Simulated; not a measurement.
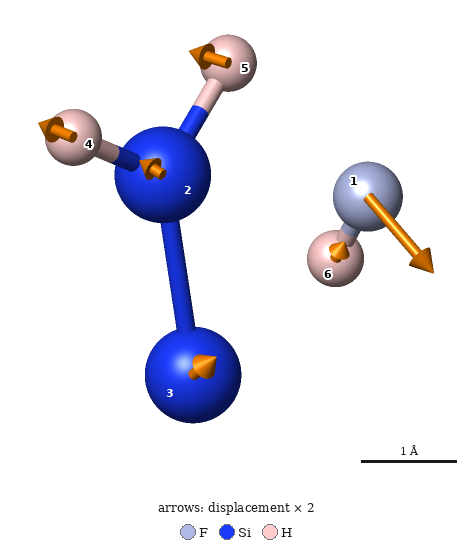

A relaxation of Si₂H₃F. The starting structure is drawn; orange arrows show the displacements, magnified 2 times. The two geometries are superimposed by the best rigid fit.

A ball-and-stick model, seen from a free direction.

These are results of RKS PBE0-D4/def2-TZVP, not measurements. (force threshold 0.005 eV/Å; at most 200 steps)

Q: Atoms of which element are displaced furthest, and by how much?

A: Fluorine: up to 0.55 Å, against 0.26 Å for hydrogen.

Q: What did the optimiser do to the structure, and how much energy did it gain?

A: Over 8 accepted moves (9 points after the start) the energy falls by 1.75 kcal/mol. Largest force component: 0.41 eV/Å at the start, 0.0013 eV/Å at the end. The line search rejected the trial step at point 5 of the run, counted from 0. The largest move after the best rigid fit is that of F1, 0.55 Å. By element the largest moves are F 0.55 Å, H 0.26 Å, Si 0.22 Å. Some distances before and after: Si2–Si3 2.225 → 2.199 Å, Si2–H4 1.504 → 1.486 Å, F1–H6 0.954 → 0.938 Å.

Limits of the set-up: the start holds two separate molecules, 2.4 Å apart at their closest, whose relative position is a soft coordinate.

Time and hardware: the PBE0-D4/def2-TZVP run behind this (6 atoms in its input) took 19 s of wall time on 2 threads of Intel Xeon Platinum 8259CL. The command was `dft run in.yaml --threads 2 --pin off --events-out ev --progress --plain --max-ram 4352MiB`. The host was shared with other jobs. The program was a development build.
